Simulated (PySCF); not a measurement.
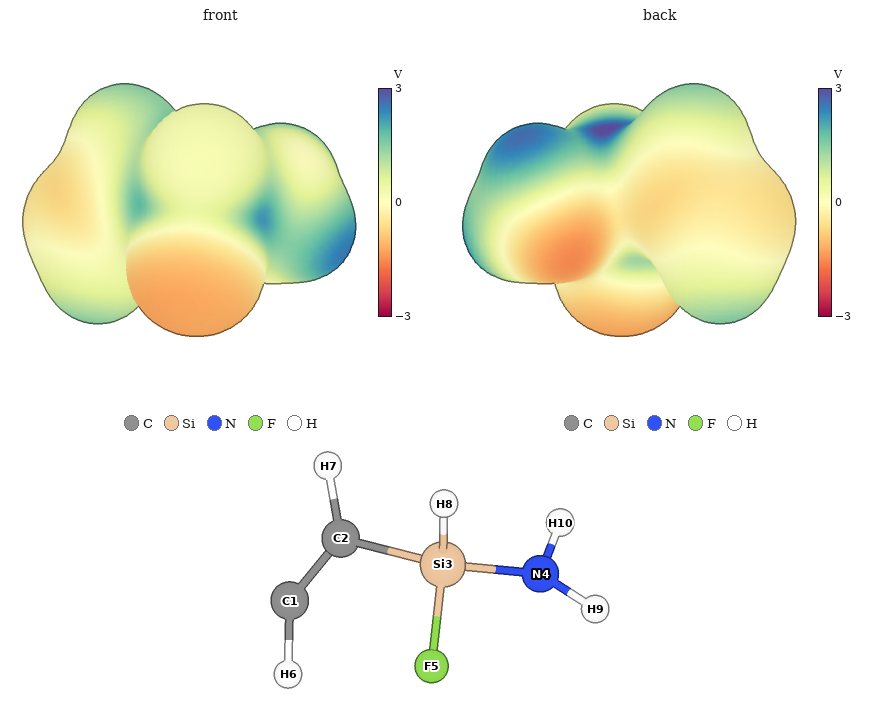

*C2H5FNSi (doublet). The molecular electrostatic potential painted on the density surface at 0.004 e/bohr³, seen from the front and from behind; the colour scale runs from red (negative) to blue (positive). The bare structure is drawn below in the same view.*

Geometry: GFN2-xTB.

Method: PySCF, UKS B3LYP, pcH-1 on C F H N Si, non-relativistic, mean-field spin-orbit, GIAO.

Input file:

```
{"job": {"kind": "epr", "basis": "pcH-1"}, "charge": 0, "multiplicity": 2}
C      1.974915    -1.026838    -0.298543
C      1.227915    -0.388486     0.536360
Si    -0.241001     0.729943     0.034092
N     -1.655272    -0.232618    -0.031136
F     -0.054138     1.225363    -1.486958
H      2.015604    -1.116392    -1.361972
H      1.400304    -0.454175     1.603360
H     -0.263231     1.968315     0.804466
H     -2.440654     0.073027    -0.582634
H     -1.955560    -0.773485     0.760437
```

Launched as:

```sh
OMP_NUM_THREADS=1 python probes_run.py task.json out
```

Describe the electrostatic potential map.

Answer. The most negative region (about −1.5 V) lies over N4, the most positive (about +2.9 V) over Si3. N4 is a likely acceptor of a hydrogen bond.

The PySCF run behind this (10 atoms in its input) took 29 s (wall time) on one thread of Arm Neoverse V1, with a peak memory of 0.69 GiB. The host was shared with other jobs, which can slow a run.
